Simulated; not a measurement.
# Layer-resolved density of states of 1T-TiSe₂ under Ga₂S₂

The density of states of 1T-TiSe₂ under Ga₂S₂, projected onto the atoms of each layer (PBEsol-D3(BJ), 48 × 48 k-points in the plane). Symbols along the top name the layers, the dashed line is the Fermi level. The brightest or darkest 1 % of values share one colour.

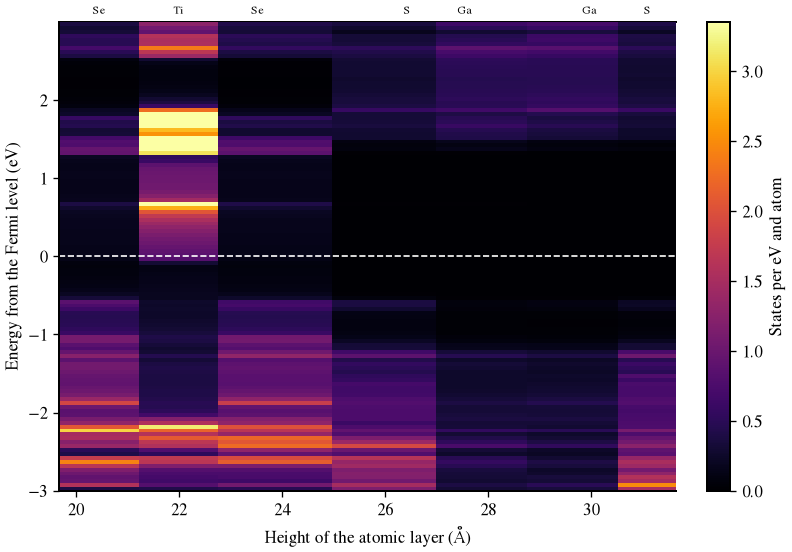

Within 1 eV of the Fermi level the Ti layer at 22.0 Å has the most states, 0.86 per eV and atom, and the Ga layers at 27.5 and 30.0 Å the fewest, 0.01. Both sheets share one cell in the plane, so at least one of them is strained.

Values given without a source come from calculations.

Run time: 5.1 min on 4 threads of Arm Neoverse V2, shared host (SCF, bands and DOS, PBEsol-D3(BJ), TiGa2Se2S2, 7 atoms, k-mesh 48×48×1, cutoff 420 eV).
